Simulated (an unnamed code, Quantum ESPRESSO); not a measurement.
# Band offsets of the AlAs/GaAs(110) superlattice, 5 + 5 layers, a = 5.625 Å, part 5 of 7

How do the band edges meet in the AlAs/GaAs(110) superlattice, 5 + 5 layers, a = 5.625 Å?

Quantum ESPRESSO 7.5; plane-wave DFT, LDA, GBRV ultrasoft pseudopotentials; cross-check by the unnamed code with PAW datasets.

So far. Step 3 (Self-consistent run of bulk AlAs): The run needed 7 iterations to bring the estimated error under 1e-07 Ry.

## 11. Self-consistent run of the superlattice

The superlattice gives the step of the mean potential between the two crystals; (110) layers are neutral, so no field builds up.

System of this step: AlAs/GaAs(110) superlattice, 5 + 5 layers, a = 5.625 Å. The cell holds 20 atoms: 5 Al, 10 As and 5 Ga. Cell: a = 5.625 Å, b = 3.977 Å, c = 19.887 Å, α = 90.0°, β = 90.0°, γ = 90.0°. Regions: AlAs, 10 atoms (5 Al and 5 As); GaAs, 10 atoms (5 Ga and 5 As). The structure's axis is c.

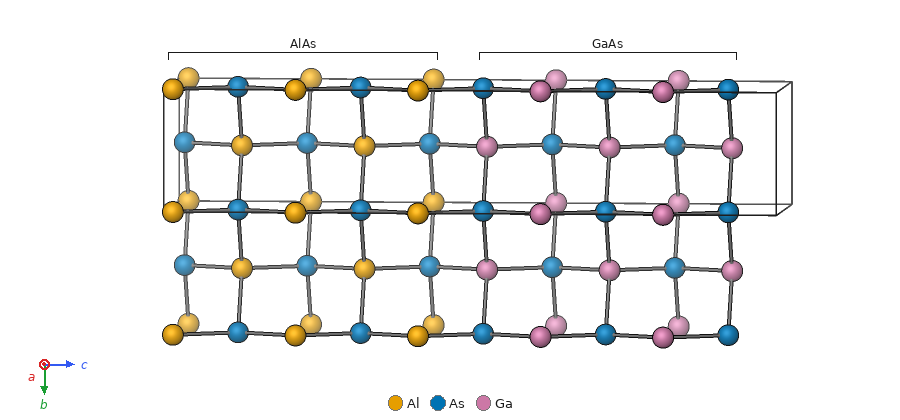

The cell of this step (aluminium orange, arsenic blue, gallium pink). 1×2×1 cells are drawn. Some periodic images of atoms are drawn too.

ab.in reads:

```
&control
  prefix = 'ab'
  outdir = './out'
  pseudo_dir = './pseudo'
  calculation = 'scf'
  tprnfor = .true.
/
&system
  ibrav = 0
  nat = 20
  ntyp = 3
  ecutwfc = 40
  ecutrho = 200
  occupations = 'smearing'
  smearing = 'fd'
  degauss = 0.002
/
&electrons
  conv_thr = 1e-07
  mixing_beta = 0.5
  electron_maxstep = 120
/
ATOMIC_SPECIES
  Al  26.9815  al_lda_v1.uspp.F.UPF
  As  74.9216  as_lda_v1.uspp.F.UPF
  Ga  69.7230  ga_lda_v1.4.uspp.F.UPF
CELL_PARAMETERS angstrom
  5.62500000000000 0.00000000000000 0.00000000000000
  0.00000000000000 3.97747564420000 0.00000000000000
  0.00000000000000 0.00000000000000 19.88737822090000
ATOMIC_POSITIONS crystal
  Al  0.000000000000 0.000000000000 0.000000000000
  As  0.250000000000 0.500000000000 0.000000000000
  Al  0.500000000000 0.500000000000 0.100000000000
  As  0.750000000000 0.000000000000 0.100000000000
  Al  0.000000000000 0.000000000000 0.200000000000
  As  0.250000000000 0.500000000000 0.200000000000
  Al  0.500000000000 0.500000000000 0.300000000000
  As  0.750000000000 0.000000000000 0.300000000000
  Al  0.000000000000 0.000000000000 0.400000000000
  As  0.250000000000 0.500000000000 0.400000000000
  Ga  0.500000000000 0.500000000000 0.500000000000
  As  0.750000000000 0.000000000000 0.500000000000
  Ga  0.000000000000 0.000000000000 0.600000000000
  As  0.250000000000 0.500000000000 0.600000000000
  Ga  0.500000000000 0.500000000000 0.700000000000
  As  0.750000000000 0.000000000000 0.700000000000
  Ga  0.000000000000 0.000000000000 0.800000000000
  As  0.250000000000 0.500000000000 0.800000000000
  Ga  0.500000000000 0.500000000000 0.900000000000
  As  0.750000000000 0.000000000000 0.900000000000
K_POINTS automatic
  6 8 1 0 0 0
```

Command:

```bash
$ OMP_NUM_THREADS=1 mpirun -n 4 pw.x -nk 2 -in ab.in > ab.out
```

What it wrote:

```text
[banner, memory and clock lines left out]
Program PWSCF v.7.5 starts

          URL

     Message from routine setup:
     using ibrav=0 with symmetry is DISCOURAGED, use correct ibrav instead

     bravais-lattice index     =            0
     lattice parameter (alat)  =      10.6297  a.u.
     unit-cell volume          =    3002.6464 (a.u.)^3
     number of atoms/cell      =           20
     number of atomic types    =            3
     number of electrons       =       160.00
     number of Kohn-Sham states=           96
     kinetic-energy cutoff     =      40.0000  Ry
     charge density cutoff     =     200.0000  Ry
     scf convergence threshold =      1.0E-07
     mixing beta               =       0.5000
     number of iterations used =            8  plain     mixing
     Exchange-correlation=  SLA  PZ   NOGX NOGC
                           (   1   1   0   0   0   0   0)

     celldm(1)=  10.629709  celldm(2)=   0.000000  celldm(3)=   0.000000
     celldm(4)=   0.000000  celldm(5)=   0.000000  celldm(6)=   0.000000

     crystal axes: (cart. coord. in units of alat)
               a(1) = (   1.000000   0.000000   0.000000 )
               a(2) = (   0.000000   0.707107   0.000000 )
               a(3) = (   0.000000   0.000000   3.535534 )

     reciprocal axes: (cart. coord. in units 2 pi/alat)
               b(1) = (  1.000000  0.000000  0.000000 )
               b(2) = (  0.000000  1.414214  0.000000 )
               b(3) = (  0.000000  0.000000  0.282843 )

     PseudoPot. # 1 for Al read from file:
     ./pseudo/al_lda_v1.uspp.F.UPF
     Pseudo is Ultrasoft + core correction, Zval =  3.0
     Generated by new atomic code, or converted to UPF format
     Using radial grid of  893 points,  3 beta functions with:
                l(1) =   0
                l(2) =   1
                l(3) =   2
     Q(r) pseudized with  8 coefficients,  rinner =    0.900   0.900   0.900
                                                       0.900   0.900

     PseudoPot. # 2 for As read from file:
     ./pseudo/as_lda_v1.uspp.F.UPF
     Pseudo is Ultrasoft + core correction, Zval =  5.0
     Generated by new atomic code, or converted to UPF format
     Using radial grid of  875 points,  6 beta functions with:
                l(1) =   0
                l(2) =   0
                l(3) =   1
                l(4) =   1
                l(5) =   2
                l(6) =   2
     Q(r) pseudized with  8 coefficients,  rinner =    1.300   1.300   1.300
                                                       1.300   1.300

     PseudoPot. # 3 for Ga read from file:
     ./pseudo/ga_lda_v1.4.uspp.F.UPF
     Pseudo is Ultrasoft + core correction, Zval = 19.0
     Generated by new atomic code, or converted to UPF format
     Using radial grid of  871 points,  6 beta functions with:
                l(1) =   0
                l(2) =   0
                l(3) =   1
                l(4) =   1
                l(5) =   2
                l(6) =   2
     Q(r) pseudized with  8 coefficients,  rinner =    1.250   1.250   1.250
                                                       1.250   1.250

     atomic species   valence    mass     pseudopotential
     Al                3.00    26.98150     Al( 1.00)
     As                5.00    74.92160     As( 1.00)
     Ga               19.00    69.72300     Ga( 1.00)

      2 Sym. Ops. (no inversion) found

   Cartesian axes

     site n.     atom                  positions (alat units)
         1        Al     tau(   1) = (   0.0000000   0.0000000   0.0000000  )
         2        As     tau(   2) = (   0.2500000   0.3535534   0.0000000  )
         3        Al     tau(   3) = (   0.5000000   0.3535534   0.3535534  )
         4        As     tau(   4) = (   0.7500000   0.0000000   0.3535534  )
         5        Al     tau(   5) = (   0.0000000   0.0000000   0.7071068  )
         6        As     tau(   6) = (   0.2500000   0.3535534   0.7071068  )
         7        Al     tau(   7) = (   0.5000000   0.3535534   1.0606602  )
         8        As     tau(   8) = (   0.7500000   0.0000000   1.0606602  )
         9        Al     tau(   9) = (   0.0000000   0.0000000   1.4142136  )
        10        As     tau(  10) = (   0.2500000   0.3535534   1.4142136  )
        11        Ga     tau(  11) = (   0.5000000   0.3535534   1.7677670  )
        12        As     tau(  12) = (   0.7500000   0.0000000   1.7677670  )
        13        Ga     tau(  13) = (   0.0000000   0.0000000   2.1213203  )
        14        As     tau(  14) = (   0.2500000   0.3535534   2.1213203  )
        15        Ga     tau(  15) = (   0.5000000   0.3535534   2.4748737  )
        16        As     tau(  16) = (   0.7500000   0.0000000   2.4748737  )
        17        Ga     tau(  17) = (   0.0000000   0.0000000   2.8284271  )
        18        As     tau(  18) = (   0.2500000   0.3535534   2.8284271  )
        19        Ga     tau(  19) = (   0.5000000   0.3535534   3.1819805  )
        20        As     tau(  20) = (   0.7500000   0.0000000   3.1819805  )

     number of k points=    20  Fermi-Dirac smearing, width (Ry)=  0.0020
                       cart. coord. in units 2pi/alat
        k(    1) = (   0.0000000   0.0000000   0.0000000), wk =   0.0416667
        k(    2) = (   0.0000000   0.1767767   0.0000000), wk =   0.0833333
        k(    3) = (   0.0000000   0.3535534   0.0000000), wk =   0.0833333
        k(    4) = (   0.0000000   0.5303301   0.0000000), wk =   0.0833333
        k(    5) = (   0.0000000  -0.7071068   0.0000000), wk =   0.0416667
        k(    6) = (   0.1666667   0.0000000   0.0000000), wk =   0.0833333
        k(    7) = (   0.1666667   0.1767767   0.0000000), wk =   0.1666667
        k(    8) = (   0.1666667   0.3535534   0.0000000), wk =   0.1666667
        k(    9) = (   0.1666667   0.5303301   0.0000000), wk =   0.1666667
        k(   10) = (   0.1666667  -0.7071068   0.0000000), wk =   0.0833333
        k(   11) = (   0.3333333   0.0000000   0.0000000), wk =   0.0833333
        k(   12) = (   0.3333333   0.1767767   0.0000000), wk =   0.1666667
        k(   13) = (   0.3333333   0.3535534   0.0000000), wk =   0.1666667
        k(   14) = (   0.3333333   0.5303301   0.0000000), wk =   0.1666667
        k(   15) = (   0.3333333  -0.7071068   0.0000000), wk =   0.0833333
        k(   16) = (  -0.5000000   0.0000000   0.0000000), wk =   0.0416667
        k(   17) = (  -0.5000000   0.1767767   0.0000000), wk =   0.0833333
        k(   18) = (  -0.5000000   0.3535534   0.0000000), wk =   0.0833333
        k(   19) = (  -0.5000000   0.5303301   0.0000000), wk =   0.0833333
[...]
-8.7362  -8.7329  -8.7231  -8.7175  -8.6529  -8.6525  -8.6221  -8.6211
    -8.6132  -8.6113  -8.6026  -8.6024  -8.5957  -8.5953  -8.5835  -8.5826
    -8.5751  -8.5748  -8.5621  -8.5559  -8.5524  -8.5484  -8.5446  -8.5442
    -4.8991  -4.8524  -4.7086  -4.6765  -4.6578  -4.6203  -4.3030  -4.2986
    -4.1705  -4.1605  -0.4864  -0.4323  -0.3544  -0.3338  -0.3338   0.3187
     0.3499   0.4578   0.4836   0.5116   2.4965   2.5202   2.5236   2.5468
     3.2335   3.2630   3.2652   3.3056   3.3750   3.3878   3.4153   3.4236
     4.3230   4.3319   4.3785   4.3990   4.4185   4.4269   4.9607   4.9713
     7.8914   8.0391   8.4268   8.5688   8.6002   8.6262   8.6555   8.6744
     8.8770   8.9747  10.1083  10.1835  10.3155  10.3906  10.4544  10.4995

          k =-0.5000 0.0000 0.0000 ( 12870 PWs)   bands (ev):

   -87.7669 -87.7667 -87.7654 -87.7651 -87.7643 -87.7641 -87.7407 -87.7405
   -87.7404 -87.7402 -87.7393 -87.7391 -87.7382 -87.7375 -87.7362  -8.7232
    -8.7170  -8.7116  -8.7063  -8.7037  -8.6490  -8.6469  -8.6357  -8.6355
    -8.6199  -8.6188  -8.6150  -8.6129  -8.6128  -8.6106  -8.5829  -8.5820
    -8.5707  -8.5705  -8.5613  -8.5530  -8.5527  -8.5467  -8.5454  -8.5428
    -5.6784  -5.6198  -5.4674  -5.3612  -5.3505  -5.3322  -4.9998  -4.9629
    -4.8893  -4.8665  -0.2938  -0.1944   0.0585   0.2133   1.2532   1.3007
     1.3338   1.5440   2.2360   2.3922   4.2651   4.2855   4.3291   4.3329
     4.3905   4.4249   4.4252   4.4618   4.5491   4.6132   4.6143   4.6296
     4.7445   4.7667   4.8656   4.8777   4.8903   4.9052   4.9784   4.9939
     7.4268   7.5822   7.7892   7.9738   8.1250   8.2430   8.6710   8.7135
     8.7268   8.8484   9.4145   9.4321  10.1868  10.2661  10.2800  10.3283

          k =-0.5000 0.1768 0.0000 ( 12860 PWs)   bands (ev):

   -87.7669 -87.7667 -87.7653 -87.7651 -87.7643 -87.7641 -87.7407 -87.7405
   -87.7403 -87.7402 -87.7393 -87.7391 -87.7382 -87.7375 -87.7363  -8.7249
    -8.7181  -8.7137  -8.7064  -8.7036  -8.6512  -8.6501  -8.6334  -8.6332
    -8.6181  -8.6177  -8.6136  -8.6132  -8.6111  -8.6107  -8.5815  -8.5812
    -8.5727  -8.5723  -8.5597  -8.5524  -8.5524  -8.5490  -8.5465  -8.5444
    -5.5820  -5.5238  -5.3742  -5.2781  -5.2668  -5.2430  -4.9109  -4.8821
    -4.8048  -4.7860  -0.2432  -0.1415   0.1202   0.2904   1.2042   1.2287
     1.2433   1.5039   1.9010   2.0208   3.5095   3.5326   3.5500   3.5702
     3.8673   3.8902   3.9464   3.9585   4.2953   4.3174   4.4792   4.5204
     4.8373   4.8579   4.8801   4.8913   4.9708   4.9725   4.9766   5.0044
     8.1459   8.2734   8.4181   8.5116   8.5691   8.7478   9.2613   9.2838
     9.3085   9.5137   9.8013   9.8405  10.0847  10.1499  10.1752  10.1790

          k =-0.5000 0.3536 0.0000 ( 12860 PWs)   bands (ev):

   -87.7669 -87.7667 -87.7653 -87.7651 -87.7643 -87.7641 -87.7407 -87.7406
   -87.7403 -87.7402 -87.7393 -87.7390 -87.7382 -87.7375 -87.7362  -8.7303
    -8.7229  -8.7202  -8.7104  -8.7068  -8.6543  -8.6536  -8.6290  -8.6280
    -8.6167  -8.6163  -8.6102  -8.6098  -8.6073  -8.6057  -8.5787  -8.5781
    -8.5769  -8.5767  -8.5557  -8.5540  -8.5514  -8.5505  -8.5490  -8.5478
    -5.3240  -5.2676  -5.1245  -5.0562  -5.0413  -5.0059  -4.6762  -4.6666
    -4.5756  -4.5664  -0.1769  -0.0769   0.1828   0.4013   0.6697   0.8031
     0.9103   1.1518   1.1793   1.2052   2.7441   2.7534   2.8153   2.8471
     3.0020   3.0035   3.0111   3.0369   4.3708   4.3785   4.3928   4.4077
     4.4319   4.4328   4.6640   4.6988   4.9795   4.9815   4.9990   4.9992
     8.4152   8.5372   8.8347   8.9297   8.9540   9.1350   9.1721   9.1854
     9.2807   9.3046  10.2459  10.2918  10.4254  10.4370  10.6756  10.6953

          k =-0.5000 0.5303 0.0000 ( 12778 PWs)   bands (ev):

   -87.7668 -87.7666 -87.7652 -87.7650 -87.7642 -87.7640 -87.7406 -87.7405
   -87.7402 -87.7400 -87.7392 -87.7390 -87.7381 -87.7374 -87.7362  -8.7373
    -8.7300  -8.7283  -8.7184  -8.7145  -8.6542  -8.6536  -8.6247  -8.6243
    -8.6158  -8.6142  -8.6077  -8.6074  -8.5995  -8.5984  -8.5808  -8.5805
    -8.5753  -8.5745  -8.5589  -8.5514  -8.5507  -8.5505  -8.5492  -8.5475
    -5.0173  -4.9658  -4.8272  -4.7873  -4.7684  -4.7279  -4.4105  -4.4098
    -4.2941  -4.2877  -0.3152  -0.2592  -0.1676  -0.1507  -0.1504   0.4613
     0.4946   0.5963   0.6179   0.6370   2.2643   2.2769   2.3251   2.3348
     3.1103   3.1346   3.1457   3.1781   3.6656   3.6721   3.7207   3.7270
     4.6691   4.6702   4.7056   4.7294   4.7990   4.8097   4.8877   4.9081
     7.7318   7.8994   8.7037   8.8878   8.9338   8.9794   9.3995   9.4373
     9.6625   9.7054  10.3841  10.4263  10.5027  10.5700  10.5886  10.6585

          k =-0.5000-0.7071 0.0000 ( 12704 PWs)   bands (ev):

   -87.7667 -87.7665 -87.7650 -87.7648 -87.7642 -87.7640 -87.7405 -87.7403
   -87.7400 -87.7399 -87.7392 -87.7391 -87.7380 -87.7372 -87.7362  -8.7404
    -8.7333  -8.7321  -8.7225  -8.7185  -8.6537  -8.6532  -8.6232  -8.6227
    -8.6160  -8.6127  -8.6067  -8.6063  -8.5963  -8.5957  -8.5822  -8.5817
    -8.5736  -8.5730  -8.5606  -8.5521  -8.5516  -8.5483  -8.5481  -8.5458
    -4.8707  -4.8239  -4.6846  -4.6522  -4.6334  -4.5962  -4.2893  -4.2845
    -4.1529  -4.1433  -0.5274  -0.4960  -0.4621  -0.4584  -0.4487   0.1521
     0.2079   0.3604   0.4865   0.5505   2.3365   2.3637   2.3719   2.3993
     3.2111   3.2178   3.2613   3.2788   3.3309   3.3726   3.3841   3.4187
     4.4507   4.4536   4.4732   4.4860   4.9813   4.9816   4.9947   4.9974
     7.3269   7.5143   8.7791   8.9699   9.0062   9.0969   9.7620   9.8229
     9.9888  10.0187  10.1029  10.1136  10.3297  10.4379  10.5652  10.5857

     the Fermi energy is     6.6126 ev

!    total energy              =   -2506.70619145 Ry
     estimated scf accuracy    <       0.00000003 Ry
     smearing contrib. (-TS)   =      -0.00000000 Ry
     internal energy E=F+TS    =   -2506.70619145 Ry

     The total energy is F=E-TS. E is the sum of the following terms:
     one-electron contribution =   -3665.24649829 Ry
     hartree contribution      =    1887.12014954 Ry
     xc contribution           =    -571.47051894 Ry
     ewald contribution        =    -157.10932377 Ry

     convergence has been achieved in  21 iterations

     Forces acting on atoms (cartesian axes, Ry/au):

     atom    1 type  1   force =     0.00066453    0.00000000   -0.00073517
     atom    2 type  2   force =    -0.00000126    0.00000000   -0.00111839
     atom    3 type  1   force =     0.00022246    0.00000000   -0.00034056
     atom    4 type  2   force =     0.00005232    0.00000000    0.00016600
     atom    5 type  1   force =    -0.00005942    0.00000000   -0.00000259
     atom    6 type  2   force =    -0.00031174    0.00000000    0.00001017
     atom    7 type  1   force =     0.00021709    0.00000000    0.00034035
     atom    8 type  2   force =     0.00005268    0.00000000   -0.00016083
     atom    9 type  1   force =     0.00066291    0.00000000    0.00074158
     atom   10 type  2   force =    -0.00000081    0.00000000    0.00110742
     atom   11 type  3   force =    -0.00016639    0.00000000    0.00126577
     atom   12 type  2   force =    -0.00054157    0.00000000    0.00159405
     atom   13 type  3   force =    -0.00041771    0.00000000    0.00006042
     atom   14 type  2   force =    -0.00003802    0.00000000   -0.00019245
     atom   15 type  3   force =     0.00020941    0.00000000   -0.00004746
     atom   16 type  2   force =     0.00051802    0.00000000    0.00000471
     atom   17 type  3   force =    -0.00037875    0.00000000   -0.00011810
     atom   18 type  2   force =    -0.00003703    0.00000000    0.00019720
     atom   19 type  3   force =    -0.00010739    0.00000000   -0.00117602
     atom   20 type  2   force =    -0.00053932    0.00000000   -0.00159612

     Total force =     0.003790     Total SCF correction =     0.001206
     SCF correction compared to forces is large: reduce conv_thr to get better values

     XML data file, charge density, pseudopotentials, collected wavefunctions

```

Read from the output:

* free energy: -34105.4752 eV
* Fermi energy: 6.613 eV

The run needed 21 iterations to bring the estimated error under 1e-07 Ry; the largest force on any atom, held or free, is 0.04 eV/Å.

## 12. Potential by pp.x of the superlattice

ab.pot.in reads:

```
&inputpp
  prefix = 'ab'
  outdir = './out'
  filplot = 'ab.pot.dat'
  plot_num = 11
/
```

Command:

```bash
$ OMP_NUM_THREADS=1 mpirun -n 4 pp.x -in ab.pot.in > ab.pot.out
```

What it wrote:

```text
[banner, memory and clock lines left out]
Program POST-PROC v.7.5 starts

          URL

     ./out/ab.save/

     IMPORTANT: XC functional enforced from input :
     Exchange-correlation= PZ
                           (   1   1   0   0   0   0   0)
     Any further DFT definition will be discarded
     Please, verify this is what you really want

     Calling punch_plot, plot_num =  11
     Writing data to file  ab.pot.dat
     Message from routine chdens:
     namelist plot not found or invalid, exiting
```

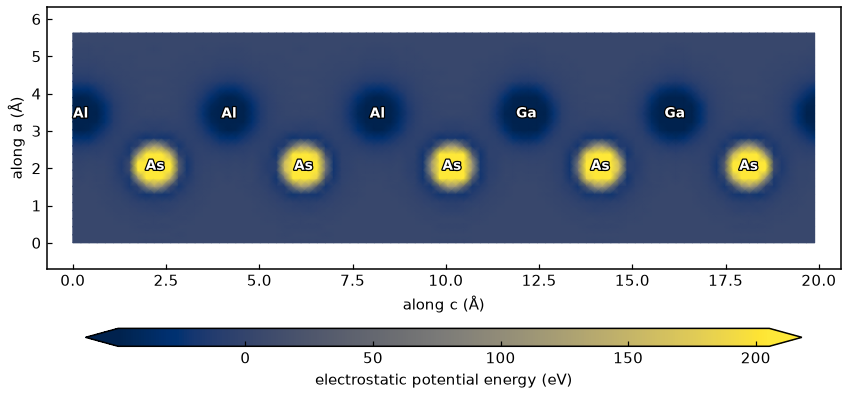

Electrostatic potential energy in the ca plane at fractional y = 0.000, with atoms of Al and As and Ga within 0.2 Å of it. With pseudopotentials it is smooth inside the atoms' cores, unlike the true potential. The map starts off the cell's origin, so that atoms lie inside it.

## 13. Macroscopic average of the superlattice

ab.avg.in reads:

```
1
ab.pot.dat
1.0
200
3
7.5163396349
```

Command:

```bash
$ OMP_NUM_THREADS=1 average.x < ab.avg.in > ab.avg.out
```

What it wrote:

```text
[banner, memory and clock lines left out]
Program AVERAGE v.7.5 starts

          URL

     Reading header from file  ab.pot.dat
     Reading data from file  ab.pot.dat
     Output written to file avg.dat

[...]
```

This step gave:

* average.x's running mean in the AlAs layers, on the run's own zero: 8.765 eV
* slope of the running mean in the AlAs layers: 2.65e-4 eV/Å
* mean potential by an exact Fourier window in the AlAs layers, on the run's own zero: 8.765 eV
* average.x's running mean in the GaAs layers, on the run's own zero: 8.717 eV
* slope of the running mean in the GaAs layers: 1.50e-4 eV/Å
* mean potential by an exact Fourier window in the GaAs layers, on the run's own zero: 8.717 eV

Electrostatic potential energy of an electron; zero at the Fermi level; window 3.9775 Å. The potential energy, running mean by z:

```csv
z (Å),"potential energy, running mean (eV)"
0,2.14
1,2.17
2,2.15
3,2.15
4,2.15
5,2.15
6,2.15
7,2.17
8,2.14
9,2.14
10,2.12
11,2.09
12,2.10
13,2.10
14,2.10
15,2.10
16,2.10
17,2.09
18,2.13
19,2.12
```

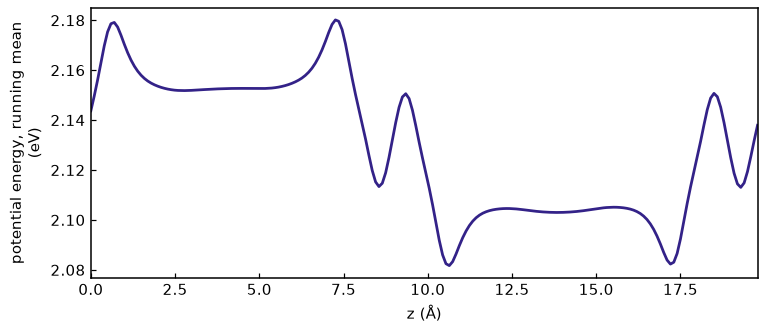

Potential energy, running mean, plotted against z.

[end of part 5 of 7]

[Logs are printed without paths, hosts, clocks, repeated set-up lines and the standing remarks that a program may print on its own settings, such as how far it seeks lower states.]

[Hosts, paths, dates, database ids (printed as entryN), source tags and the programs' standing remarks are cut or masked in the printed files.]

[Maps of the electrostatic potential energy from the unnamed code leave out the sawtooth potential of an applied field or a dipole correction, so their vacuum need not be flat; planar profiles and work functions include it.]
